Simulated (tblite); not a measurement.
Frequency calculation of C₃H₅CuF (charge +1)

The run: frequency calculation of C₃H₅CuF, charge +1. Method and program: GFN2-xTB harmonic vibrations, gas phase (tblite 0.8.0).

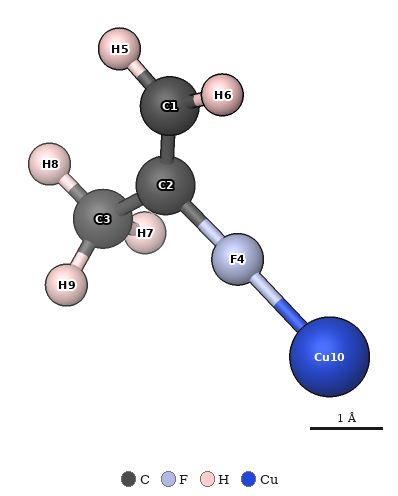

Figure 1. The structure as given in the input (ball-and-stick view, seen at a tilt; atoms are numbered from 1 in the order of the input). Sticks mark near contacts. Bond lengths as drawn: Cu–F 1.94 Å, C–C 1.31 to 1.47 Å, C–F 1.47 Å and C–H 1.07 to 1.09 Å.

Key numbers:

| quantity | value |
| --- | --- |
| outcome | converged |
| total energy | −465.7522 eV |
| zero-point energy | 43.8190 kcal/mol |
| hardware | 1 CPU thread, shared host |
| peak memory | 0.3 GiB |

The input:
```
{"job": {"kind": "ir", "xc": "GFN2-xTB", "basis": "xTB"}, "charge": 1, "multiplicity": 1}
C      1.275705    -0.142317     0.610117
C      0.276976     0.306669    -0.106270
C     -1.093255    -0.166931    -0.351205
F      0.525358     1.555580    -0.846111
H      1.167351    -1.048756     1.177108
H      2.224001     0.360898     0.663664
H     -1.819581     0.570770    -0.012225
H     -1.256296    -1.095372     0.186729
H     -1.255053    -0.339310    -1.414492
Cu     0.931924     3.148623    -1.870619
```

The first line tells a small driver script what to run in tblite; the rest is the geometry in Å.

Launched with:
```bash
OMP_NUM_THREADS=1 python <driver script> task.json out
```

Output:
```
mode    cm-1     km/mol
  1     -25.4      4.54
  2      21.2      9.85
  3     139.6      1.14
  4     204.2      9.57
  5     383.8     11.36
  6     414.6      7.81
  7     425.6      0.16
  8     638.6    331.42
  9     706.5      3.22
 10     896.8      0.49
 11     902.2     53.33
 12     993.9     24.22
 13    1037.4      3.08
 14    1092.9    108.24
 15    1342.0     11.90
 16    1391.1     41.13
 17    1424.5     23.35
 18    1434.2     24.46
 19    1755.1    101.31
 20    3018.8      0.55
 21    3030.5      0.89
 22    3077.8      0.90
 23    3130.9     14.21
 24    3164.0      2.14
ZPE 183.339  H(298)-E 204.784  G(298)-E 98.234 kJ/mol  S 357.37 J/(mol K)
```

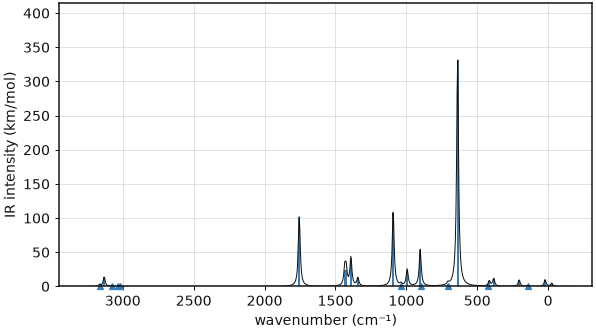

Figure 2. Harmonic infrared spectrum, unscaled: sticks (degenerate modes added up, dark ones marked on the axis) with a Lorentzian envelope of 16 cm⁻¹ full width, scaled to the tallest stick; imaginary modes are drawn at negative wavenumbers. 24 modes from 25i to 3164 cm⁻¹, 1 imaginary beyond 8i (25i cm⁻¹): not a clean minimum; so soft a mode can be a shallow saddle, an incomplete relaxation or noise of the force constants. The strongest line is at 639 cm⁻¹ (331 km/mol).

Run time: a run of the GFN2-xTB harmonic vibrations calculation behind this (10 atoms in its input) took 0.24 s (wall time) on one thread of Arm Neoverse V1. The machine was shared with other jobs, which can slow a run.
